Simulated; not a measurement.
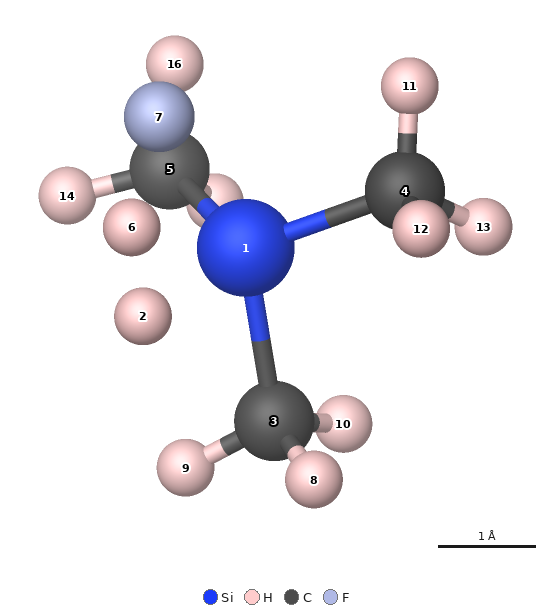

Figure 1. The structure as given in the input (ball-and-stick view, seen at a tilt; atoms are numbered from 1 in the order of the input). Bond lengths as drawn: C–H 1.09 to 1.10 Å and C–Si 1.87 to 1.90 Å.

# Molecular dynamics of C3H11FSi (part 1 of 3)

- system: C3H11FSi
- method: RKS r2SCAN/6-31G*

It belongs to a series of runs on one base structure; here: dynamics from the highest image of the converged band. Figures and captions count atoms from 1; the log counts them from 0 in places.

**What the program printed**
```
Engine: dft, x86_64-unknown-linux-gnu
Functional definition: r2SCAN
  parameter k0 = 0.174
  parameter k1 = 0.065
  parameter a1 = 4.9479
  exchange = r2scan_x(k0 = k0, k1 = k1, a1 = a1)
  correlation = r2scan_c
1331 factors; their error is unknown
mean field evaluation 1: about -13867.1542 eV, gradient 7.5e1 eV
mean field evaluation 2: about -13858.8455 eV, gradient 9.3e1 eV
mean field evaluation 4: about -13879.7208 eV, gradient 5.4e0 eV
mean field evaluation 8: about -13879.7857 eV, gradient 1.3e-1 eV
mean field evaluation 16: about -13879.6905 eV, gradient 1.3e-4 eV
mean field -13879.69054747 eV, -510.0692196273 hartree, gradient 3.0e-5 eV, S^2 0.000000; 0 other end points of the search recorded, 0 dependent functions left out
the calculation of the forces begins
reference -13879.69055549 eV, -510.0692199221 hartree; 26, 26 occupied and 75, 75 virtual orbitals, 1331 factors
md step     0: t =     0.00 fs  T =   300.0 K  F+E_penalty+E_count = -13879.69054747 eV  E_kin = 0.542892 eV  conserved = -13879.14765547 eV  (27 SCF iters)
these checks for a lower state are left out or cut short: starts, cluster_reference, orbital_swaps, neighbouring_geometries, increment
1331 factors; their error is unknown
mean field -13879.67618716 eV, -510.0686918955 hartree, gradient 1.1e-5 eV, S^2 0.000000; 0 other end points of the search recorded, 0 dependent functions left out
the calculation of the forces begins
reference -13879.67619516 eV, -510.0686921898 hartree; 26, 26 occupied and 75, 75 virtual orbitals, 1331 factors
md step     1: t =     0.50 fs  T =   292.1 K  F+E_penalty+E_count = -13879.67618716 eV  E_kin = 0.528649 eV  conserved = -13879.14753775 eV  (30 SCF iters)
[... from here on the SCF iterations and repeated set-up lines of each step are left out, up to the last step ...]
md step     2: t =     1.00 fs  T =   270.4 K  F+E_penalty+E_count = -13879.63610272 eV  E_kin = 0.489242 eV  conserved = -13879.14686030 eV  (30 SCF iters)
md step     3: t =     1.50 fs  T =   240.7 K  F+E_penalty+E_count = -13879.58140384 eV  E_kin = 0.435606 eV  conserved = -13879.14579816 eV  (29 SCF iters)
md step     4: t =     2.00 fs  T =   212.2 K  F+E_penalty+E_count = -13879.52880145 eV  E_kin = 0.384004 eV  conserved = -13879.14479738 eV  (30 SCF iters)
md step     5: t =     2.50 fs  T =   193.1 K  F+E_penalty+E_count = -13879.49376836 eV  E_kin = 0.349413 eV  conserved = -13879.14435515 eV  (29 SCF iters)
md step     6: t =     3.00 fs  T =   187.0 K  F+E_penalty+E_count = -13879.48314782 eV  E_kin = 0.338478 eV  conserved = -13879.14467013 eV  (29 SCF iters)
md step     7: t =     3.50 fs  T =   191.6 K  F+E_penalty+E_count = -13879.49221396 eV  E_kin = 0.346720 eV  conserved = -13879.14549420 eV  (30 SCF iters)
md step     8: t =     4.00 fs  T =   200.0 K  F+E_penalty+E_count = -13879.50827695 eV  E_kin = 0.361933 eV  conserved = -13879.14634422 eV  (30 SCF iters)
md step     9: t =     4.50 fs  T =   205.0 K  F+E_penalty+E_count = -13879.51787191 eV  E_kin = 0.371033 eV  conserved = -13879.14683923 eV  (30 SCF iters)
md step    10: t =     5.00 fs  T =   202.1 K  F+E_penalty+E_count = -13879.51267104 eV  E_kin = 0.365809 eV  conserved = -13879.14686252 eV  (30 SCF iters)
md step    11: t =     5.50 fs  T =   190.7 K  F+E_penalty+E_count = -13879.49156733 eV  E_kin = 0.345058 eV  conserved = -13879.14650916 eV  (30 SCF iters)
md step    12: t =     6.00 fs  T =   173.2 K  F+E_penalty+E_count = -13879.45947166 eV  E_kin = 0.313511 eV  conserved = -13879.14596030 eV  (30 SCF iters)
md step    13: t =     6.50 fs  T =   154.3 K  F+E_penalty+E_count = -13879.42461701 eV  E_kin = 0.279226 eV  conserved = -13879.14539106 eV  (30 SCF iters)
md step    14: t =     7.00 fs  T =   138.6 K  F+E_penalty+E_count = -13879.39580731 eV  E_kin = 0.250876 eV  conserved = -13879.14493110 eV  (29 SCF iters)
md step    15: t =     7.50 fs  T =   130.2 K  F+E_penalty+E_count = -13879.38028120 eV  E_kin = 0.235619 eV  conserved = -13879.14466261 eV  (29 SCF iters)
md step    16: t =     8.00 fs  T =   131.3 K  F+E_penalty+E_count = -13879.38230810 eV  E_kin = 0.237679 eV  conserved = -13879.14462862 eV  (29 SCF iters)
md step    17: t =     8.50 fs  T =   142.3 K  F+E_penalty+E_count = -13879.40243254 eV  E_kin = 0.257593 eV  conserved = -13879.14483996 eV  (30 SCF iters)
md step    18: t =     9.00 fs  T =   161.4 K  F+E_penalty+E_count = -13879.43728134 eV  E_kin = 0.292005 eV  conserved = -13879.14527585 eV  (29 SCF iters)
md step    19: t =     9.50 fs  T =   184.6 K  F+E_penalty+E_count = -13879.47993042 eV  E_kin = 0.334053 eV  conserved = -13879.14587770 eV  (29 SCF iters)
md step    20: t =    10.00 fs  T =   206.9 K  F+E_penalty+E_count = -13879.52091937 eV  E_kin = 0.374381 eV  conserved = -13879.14653844 eV  (28 SCF iters)
md step    21: t =    10.50 fs  T =   222.7 K  F+E_penalty+E_count = -13879.55004201 eV  E_kin = 0.402945 eV  conserved = -13879.14709730 eV  (28 SCF iters)
md step    22: t =    11.00 fs  T =   227.4 K  F+E_penalty+E_count = -13879.55893633 eV  E_kin = 0.411579 eV  conserved = -13879.14735736 eV  (28 SCF iters)
md step    23: t =    11.50 fs  T =   219.4 K  F+E_penalty+E_count = -13879.54413003 eV  E_kin = 0.396982 eV  conserved = -13879.14714811 eV  (29 SCF iters)
md step    24: t =    12.00 fs  T =   200.6 K  F+E_penalty+E_count = -13879.50951737 eV  E_kin = 0.363079 eV  conserved = -13879.14643825 eV  (28 SCF iters)
md step    25: t =    12.50 fs  T =   177.5 K  F+E_penalty+E_count = -13879.46659275 eV  E_kin = 0.321155 eV  conserved = -13879.14543736 eV  (28 SCF iters)
md step    26: t =    13.00 fs  T =   158.3 K  F+E_penalty+E_count = -13879.43103216 eV  E_kin = 0.286457 eV  conserved = -13879.14457520 eV  (28 SCF iters)
md step    27: t =    13.50 fs  T =   150.2 K  F+E_penalty+E_count = -13879.41614484 eV  E_kin = 0.271871 eV  conserved = -13879.14427353 eV  (28 SCF iters)
md step    28: t =    14.00 fs  T =   155.8 K  F+E_penalty+E_count = -13879.42660518 eV  E_kin = 0.281952 eV  conserved = -13879.14465295 eV  (28 SCF iters)
md step    29: t =    14.50 fs  T =   172.0 K  F+E_penalty+E_count = -13879.45665609 eV  E_kin = 0.311204 eV  conserved = -13879.14545225 eV  (28 SCF iters)
md step    30: t =    15.00 fs  T =   192.1 K  F+E_penalty+E_count = -13879.49393532 eV  E_kin = 0.347698 eV  conserved = -13879.14623729 eV  (28 SCF iters)
md step    31: t =    15.50 fs  T =   209.6 K  F+E_penalty+E_count = -13879.52597665 eV  E_kin = 0.379294 eV  conserved = -13879.14668286 eV  (28 SCF iters)
md step    32: t =    16.00 fs  T =   220.3 K  F+E_penalty+E_count = -13879.54529794 eV  E_kin = 0.398605 eV  conserved = -13879.14669303 eV  (28 SCF iters)
md step    33: t =    16.50 fs  T =   223.7 K  F+E_penalty+E_count = -13879.55112949 eV  E_kin = 0.404777 eV  conserved = -13879.14635210 eV  (29 SCF iters)
md step    34: t =    17.00 fs  T =   222.4 K  F+E_penalty+E_count = -13879.54832208 eV  E_kin = 0.402498 eV  conserved = -13879.14582378 eV  (30 SCF iters)
md step    35: t =    17.50 fs  T =   220.8 K  F+E_penalty+E_count = -13879.54490405 eV  E_kin = 0.399634 eV  conserved = -13879.14526965 eV  (29 SCF iters)
md step    36: t =    18.00 fs  T =   223.6 K  F+E_penalty+E_count = -13879.54952195 eV  E_kin = 0.404705 eV  conserved = -13879.14481713 eV  (30 SCF iters)
md step    37: t =    18.50 fs  T =   234.7 K  F+E_penalty+E_count = -13879.56935869 eV  E_kin = 0.424808 eV  conserved = -13879.14455112 eV  (29 SCF iters)
md step    38: t =    19.00 fs  T =   256.5 K  F+E_penalty+E_count = -13879.60870143 eV  E_kin = 0.464183 eV  conserved = -13879.14451800 eV  (29 SCF iters)
md step    39: t =    19.50 fs  T =   289.2 K  F+E_penalty+E_count = -13879.66814077 eV  E_kin = 0.523409 eV  conserved = -13879.14473142 eV  (30 SCF iters)
md step    40: t =    20.00 fs  T =   331.1 K  F+E_penalty+E_count = -13879.74433774 eV  E_kin = 0.599164 eV  conserved = -13879.14517420 eV  (29 SCF iters)
md step    41: t =    20.50 fs  T =   378.3 K  F+E_penalty+E_count = -13879.83035277 eV  E_kin = 0.684565 eV  conserved = -13879.14578791 eV  (29 SCF iters)
md step    42: t =    21.00 fs  T =   425.6 K  F+E_penalty+E_count = -13879.91665277 eV  E_kin = 0.770188 eV  conserved = -13879.14646472 eV  (30 SCF iters)
md step    43: t =    21.50 fs  T =   467.4 K  F+E_penalty+E_count = -13879.99290122 eV  E_kin = 0.845854 eV  conserved = -13879.14704696 eV  (29 SCF iters)
md step    44: t =    22.00 fs  T =   499.1 K  F+E_penalty+E_count = -13880.05050590 eV  E_kin = 0.903164 eV  conserved = -13879.14734233 eV  (29 SCF iters)
md step    45: t =    22.50 fs  T =   518.6 K  F+E_penalty+E_count = -13880.08561969 eV  E_kin = 0.938445 eV  conserved = -13879.14717475 eV  (29 SCF iters)
md step    46: t =    23.00 fs  T =   527.8 K  F+E_penalty+E_count = -13880.10168548 eV  E_kin = 0.955184 eV  conserved = -13879.14650172 eV  (30 SCF iters)
md step    47: t =    23.50 fs  T =   532.8 K  F+E_penalty+E_count = -13880.10977894 eV  E_kin = 0.964241 eV  conserved = -13879.14553834 eV  (30 SCF iters)
md step    48: t =    24.00 fs  T =   541.7 K  F+E_penalty+E_count = -13880.12510115 eV  E_kin = 0.980369 eV  conserved = -13879.14473174 eV  (30 SCF iters)
md step    49: t =    24.50 fs  T =   561.2 K  F+E_penalty+E_count = -13880.16014515 eV  E_kin = 1.015622 eV  conserved = -13879.14452269 eV  (29 SCF iters)
md step    50: t =    25.00 fs  T =   593.0 K  F+E_penalty+E_count = -13880.21815230 eV  E_kin = 1.073126 eV  conserved = -13879.14502631 eV  (29 SCF iters)
md step    51: t =    25.50 fs  T =   633.0 K  F+E_penalty+E_count = -13880.29147896 eV  E_kin = 1.145556 eV  conserved = -13879.14592284 eV  (30 SCF iters)
md step    52: t =    26.00 fs  T =   673.9 K  F+E_penalty+E_count = -13880.36626685 eV  E_kin = 1.219546 eV  conserved = -13879.14672134 eV  (30 SCF iters)
md step    53: t =    26.50 fs  T =   708.8 K  F+E_penalty+E_count = -13880.42977683 eV  E_kin = 1.282683 eV  conserved = -13879.14709397 eV  (28 SCF iters)
md step    54: t =    27.00 fs  T =   734.2 K  F+E_penalty+E_count = -13880.47557550 eV  E_kin = 1.328594 eV  conserved = -13879.14698195 eV  (28 SCF iters)
md step    55: t =    27.50 fs  T =   750.5 K  F+E_penalty+E_count = -13880.50470494 eV  E_kin = 1.358178 eV  conserved = -13879.14652674 eV  (30 SCF iters)
md step    56: t =    28.00 fs  T =   761.4 K  F+E_penalty+E_count = -13880.52373471 eV  E_kin = 1.377801 eV  conserved = -13879.14593344 eV  (29 SCF iters)
md step    57: t =    28.50 fs  T =   771.6 K  F+E_penalty+E_count = -13880.54167584 eV  E_kin = 1.396300 eV  conserved = -13879.14537631 eV  (29 SCF iters)
md step    58: t =    29.00 fs  T =   785.9 K  F+E_penalty+E_count = -13880.56717147 eV  E_kin = 1.422188 eV  conserved = -13879.14498343 eV  (30 SCF iters)
md step    59: t =    29.50 fs  T =   807.7 K  F+E_penalty+E_count = -13880.60646204 eV  E_kin = 1.461651 eV  conserved = -13879.14481121 eV  (30 SCF iters)
md step    60: t =    30.00 fs  T =   838.5 K  F+E_penalty+E_count = -13880.66232598 eV  E_kin = 1.517441 eV  conserved = -13879.14488463 eV  (30 SCF iters)
md step    61: t =    30.50 fs  T =   877.8 K  F+E_penalty+E_count = -13880.73362478 eV  E_kin = 1.588420 eV  conserved = -13879.14520443 eV  (30 SCF iters)
md step    62: t =    31.00 fs  T =   922.6 K  F+E_penalty+E_count = -13880.81536088 eV  E_kin = 1.669638 eV  conserved = -13879.14572246 eV  (30 SCF iters)
md step    63: t =    31.50 fs  T =   968.7 K  F+E_penalty+E_count = -13880.89937099 eV  E_kin = 1.752989 eV  conserved = -13879.14638204 eV  (29 SCF iters)
md step    64: t =    32.00 fs  T =  1010.4 K  F+E_penalty+E_count = -13880.97547952 eV  E_kin = 1.828433 eV  conserved = -13879.14704671 eV  (30 SCF iters)
md step    65: t =    32.50 fs  T =  1042.2 K  F+E_penalty+E_count = -13881.03360021 eV  E_kin = 1.886046 eV  conserved = -13879.14755393 eV  (30 SCF iters)
md step    66: t =    33.00 fs  T =  1060.3 K  F+E_penalty+E_count = -13881.06641422 eV  E_kin = 1.918706 eV  conserved = -13879.14770848 eV  (29 SCF iters)
md step    67: t =    33.50 fs  T =  1063.7 K  F+E_penalty+E_count = -13881.07227799 eV  E_kin = 1.924902 eV  conserved = -13879.14737550 eV  (30 SCF iters)
md step    68: t =    34.00 fs  T =  1055.7 K  F+E_penalty+E_count = -13881.05709025 eV  E_kin = 1.910482 eV  conserved = -13879.14660797 eV  (30 SCF iters)
md step    69: t =    34.50 fs  T =  1043.0 K  F+E_penalty+E_count = -13881.03319738 eV  E_kin = 1.887481 eV  conserved = -13879.14571673 eV  (29 SCF iters)
md step    70: t =    35.00 fs  T =  1033.1 K  F+E_penalty+E_count = -13881.01462677 eV  E_kin = 1.869495 eV  conserved = -13879.14513202 eV  (30 SCF iters)
md step    71: t =    35.50 fs  T =  1030.8 K  F+E_penalty+E_count = -13881.01048475 eV  E_kin = 1.865320 eV  conserved = -13879.14516496 eV  (29 SCF iters)
md step    72: t =    36.00 fs  T =  1035.9 K  F+E_penalty+E_count = -13881.02037893 eV  E_kin = 1.874628 eV  conserved = -13879.14575092 eV  (29 SCF iters)
md step    73: t =    36.50 fs  T =  1043.8 K  F+E_penalty+E_count = -13881.03541254 eV  E_kin = 1.888905 eV  conserved = -13879.14650751 eV  (29 SCF iters)
md step    74: t =    37.00 fs  T =  1048.2 K  F+E_penalty+E_count = -13881.04380898 eV  E_kin = 1.896776 eV  conserved = -13879.14703282 eV  (29 SCF iters)
md step    75: t =    37.50 fs  T =  1044.4 K  F+E_penalty+E_count = -13881.03703316 eV  E_kin = 1.889919 eV  conserved = -13879.14711462 eV  (29 SCF iters)
md step    76: t =    38.00 fs  T =  1031.4 K  F+E_penalty+E_count = -13881.01316449 eV  E_kin = 1.866376 eV  conserved = -13879.14678867 eV  (29 SCF iters)
md step    77: t =    38.50 fs  T =  1011.5 K  F+E_penalty+E_count = -13880.97670156 eV  E_kin = 1.830489 eV  conserved = -13879.14621246 eV  (29 SCF iters)
md step    78: t =    39.00 fs  T =   989.5 K  F+E_penalty+E_count = -13880.93628624 eV  E_kin = 1.790727 eV  conserved = -13879.14555917 eV  (29 SCF iters)
md step    79: t =    39.50 fs  T =   970.9 K  F+E_penalty+E_count = -13880.90197242 eV  E_kin = 1.756998 eV  conserved = -13879.14497455 eV  (29 SCF iters)
md step    80: t =    40.00 fs  T =   960.6 K  F+E_penalty+E_count = -13880.88289351 eV  E_kin = 1.738334 eV  conserved = -13879.14455902 eV  (29 SCF iters)
md step    81: t =    40.50 fs  T =   962.2 K  F+E_penalty+E_count = -13880.88564490 eV  E_kin = 1.741291 eV  conserved = -13879.14435416 eV  (28 SCF iters)
md step    82: t =    41.00 fs  T =   977.6 K  F+E_penalty+E_count = -13880.91346557 eV  E_kin = 1.769083 eV  conserved = -13879.14438292 eV  (29 SCF iters)
md step    83: t =    41.50 fs  T =  1006.4 K  F+E_penalty+E_count = -13880.96587477 eV  E_kin = 1.821234 eV  conserved = -13879.14464054 eV  (29 SCF iters)
md step    84: t =    42.00 fs  T =  1046.4 K  F+E_penalty+E_count = -13881.03875825 eV  E_kin = 1.893662 eV  conserved = -13879.14509576 eV  (29 SCF iters)
md step    85: t =    42.50 fs  T =  1093.7 K  F+E_penalty+E_count = -13881.12489329 eV  E_kin = 1.979205 eV  conserved = -13879.14568840 eV  (29 SCF iters)
md step    86: t =    43.00 fs  T =  1143.1 K  F+E_penalty+E_count = -13881.21498635 eV  E_kin = 2.068668 eV  conserved = -13879.14631807 eV  (29 SCF iters)
md step    87: t =    43.50 fs  T =  1189.5 K  F+E_penalty+E_count = -13881.29933410 eV  E_kin = 2.152490 eV  conserved = -13879.14684456 eV  (29 SCF iters)
md step    88: t =    44.00 fs  T =  1228.4 K  F+E_penalty+E_count = -13881.37003867 eV  E_kin = 2.222927 eV  conserved = -13879.14711141 eV  (30 SCF iters)
md step    89: t =    44.50 fs  T =  1257.9 K  F+E_penalty+E_count = -13881.42341046 eV  E_kin = 2.276415 eV  conserved = -13879.14699581 eV  (29 SCF iters)
md step    90: t =    45.00 fs  T =  1279.4 K  F+E_penalty+E_count = -13881.46168178 eV  E_kin = 2.315175 eV  conserved = -13879.14650678 eV  (29 SCF iters)
md step    91: t =    45.50 fs  T =  1296.9 K  F+E_penalty+E_count = -13881.49269818 eV  E_kin = 2.346857 eV  conserved = -13879.14584086 eV  (29 SCF iters)
md step    92: t =    46.00 fs  T =  1316.0 K  F+E_penalty+E_count = -13881.52675848 eV  E_kin = 2.381411 eV  conserved = -13879.14534744 eV  (29 SCF iters)
md step    93: t =    46.50 fs  T =  1340.6 K  F+E_penalty+E_count = -13881.57132500 eV  E_kin = 2.425993 eV  conserved = -13879.14533222 eV  (29 SCF iters)
md step    94: t =    47.00 fs  T =  1370.8 K  F+E_penalty+E_count = -13881.62654723 eV  E_kin = 2.480724 eV  conserved = -13879.14582327 eV  (29 SCF iters)
md step    95: t =    47.50 fs  T =  1402.6 K  F+E_penalty+E_count = -13881.68483789 eV  E_kin = 2.538286 eV  conserved = -13879.14655229 eV  (28 SCF iters)
md step    96: t =    48.00 fs  T =  1429.9 K  F+E_penalty+E_count = -13881.73483605 eV  E_kin = 2.587686 eV  conserved = -13879.14714998 eV  (28 SCF iters)
md step    97: t =    48.50 fs  T =  1447.6 K  F+E_penalty+E_count = -13881.76694417 eV  E_kin = 2.619564 eV  conserved = -13879.14737982 eV  (28 SCF iters)
md step    98: t =    49.00 fs  T =  1453.2 K  F+E_penalty+E_count = -13881.77704841 eV  E_kin = 2.629831 eV  conserved = -13879.14721776 eV  (28 SCF iters)
md step    99: t =    49.50 fs  T =  1448.0 K  F+E_penalty+E_count = -13881.76710027 eV  E_kin = 2.620313 eV  conserved = -13879.14678707 eV  (28 SCF iters)
md step   100: t =    50.00 fs  T =  1435.2 K  F+E_penalty+E_count = -13881.74339287 eV  E_kin = 2.597140 eV  conserved = -13879.14625289 eV  (28 SCF iters)
md step   101: t =    50.50 fs  T =  1419.2 K  F+E_penalty+E_count = -13881.71406483 eV  E_kin = 2.568316 eV  conserved = -13879.14574913 eV  (29 SCF iters)
md step   102: t =    51.00 fs  T =  1404.5 K  F+E_penalty+E_count = -13881.68693002 eV  E_kin = 2.541559 eV  conserved = -13879.14537079 eV  (29 SCF iters)
md step   103: t =    51.50 fs  T =  1394.1 K  F+E_penalty+E_count = -13881.66794951 eV  E_kin = 2.522786 eV  conserved = -13879.14516342 eV  (28 SCF iters)
md step   104: t =    52.00 fs  T =  1389.9 K  F+E_penalty+E_count = -13881.66040474 eV  E_kin = 2.515259 eV  conserved = -13879.14514539 eV  (28 SCF iters)
md step   105: t =    52.50 fs  T =  1392.1 K  F+E_penalty+E_count = -13881.66456446 eV  E_kin = 2.519250 eV  conserved = -13879.14531443 eV  (28 SCF iters)
md step   106: t =    53.00 fs  T =  1399.2 K  F+E_penalty+E_count = -13881.67772011 eV  E_kin = 2.532075 eV  conserved = -13879.14564545 eV  (28 SCF iters)
md step   107: t =    53.50 fs  T =  1408.3 K  F+E_penalty+E_count = -13881.69459898 eV  E_kin = 2.548509 eV  conserved = -13879.14609039 eV  (29 SCF iters)
md step   108: t =    54.00 fs  T =  1415.6 K  F+E_penalty+E_count = -13881.70821121 eV  E_kin = 2.561649 eV  conserved = -13879.14656183 eV  (28 SCF iters)
md step   109: t =    54.50 fs  T =  1417.1 K  F+E_penalty+E_count = -13881.71129879 eV  E_kin = 2.564368 eV  conserved = -13879.14693110 eV  (28 SCF iters)
md step   110: t =    55.00 fs  T =  1409.9 K  F+E_penalty+E_count = -13881.69837719 eV  E_kin = 2.551327 eV  conserved = -13879.14705066 eV  (28 SCF iters)
md step   111: t =    55.50 fs  T =  1393.2 K  F+E_penalty+E_count = -13881.66798926 eV  E_kin = 2.521180 eV  conserved = -13879.14680883 eV  (28 SCF iters)
md step   112: t =    56.00 fs  T =  1369.4 K  F+E_penalty+E_count = -13881.62428249 eV  E_kin = 2.478064 eV  conserved = -13879.14621875 eV  (28 SCF iters)
md step   113: t =    56.50 fs  T =  1343.4 K  F+E_penalty+E_count = -13881.57662147 eV  E_kin = 2.431140 eV  conserved = -13879.14548165 eV  (28 SCF iters)
```

The r2SCAN/6-31G* dynamics run behind this (16 atoms in its input) took 5 min of wall time on 2 threads of AMD EPYC 9R45 (Zen 5), with a peak memory of 0.2 GiB. Command: `dft run input.yaml --threads 2 --pin off --max-ram 3072MiB --backend cpu --events-out ev --progress --plain --runs-dir out`. The host was shared, so the time is rough. The program was a development build.
